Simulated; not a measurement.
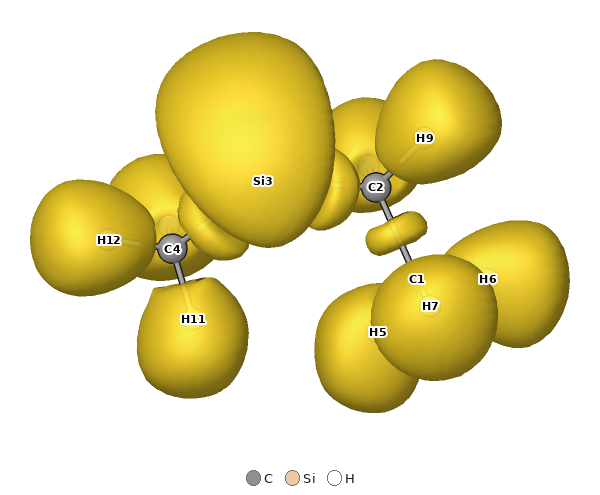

Figure 1: C3H8Si. Isosurface of the electron localisation function at 0.8 (yellow), seen across its widest extent. Only the valence region is drawn (cores and ρ < 0.01 e/Å³ removed).

All numbers below come from SCF wB97X-V, Gaussian basis.

The calculation's input:

```
crystal:
  periodic: [false, false, false]
  atoms:
    - { symbol: C, position_ang: [-0.8056, 1.3216, 0.3044] }
    - { symbol: C, position_ang: [-0.507, 0.1065, 1.0767] }
    - { symbol: Si, position_ang: [1.1027, -0.6775, 0.642] }
    - { symbol: C, position_ang: [1.2612, -1.3037, -1.0804] }
    - { symbol: H, position_ang: [-0.9159, 1.156, -0.7997] }
    - { symbol: H, position_ang: [-1.8246, 1.7713, 0.617] }
    - { symbol: H, position_ang: [-0.0811, 2.1564, 0.448] }
    - { symbol: H, position_ang: [-1.2591, -0.6137, 0.9204] }
    - { symbol: H, position_ang: [-0.5014, 0.371, 2.1881] }
    - { symbol: H, position_ang: [0.3917, -2.0406, -1.2322] }
    - { symbol: H, position_ang: [1.0562, -0.5025, -1.7798] }
    - { symbol: H, position_ang: [2.16, -1.7999, -1.2705] }
basis:
  gaussian:
    orbitals: def2-SVP
hamiltonian:
  xc:
    name: wB97X-V
output:
  orbitals: {}
```

Command:

```sh
python energy_c3h8si.py
```

### What do the ELF domains correspond to?

At this value the surface marks out one region between bonded C–C atoms (shared pairs), two regions between bonded C–Si atoms (shared pairs), eight regions around hydrogen nuclei and one lobe on Si, pointing away from the bonds (lone pairs).

Values along some short contacts:
C–C (1.47 Å): the ELF peaks at about 0.95 between the atoms; a shared electron pair. C–Si (1.84 Å): the ELF peaks at about 0.95 between the atoms; a covalent bond.

Run time: the run behind this (12 atoms in its input) took 11 s of wall time on one thread of Arm Neoverse V1. The host was shared with other jobs. The program was a development build.
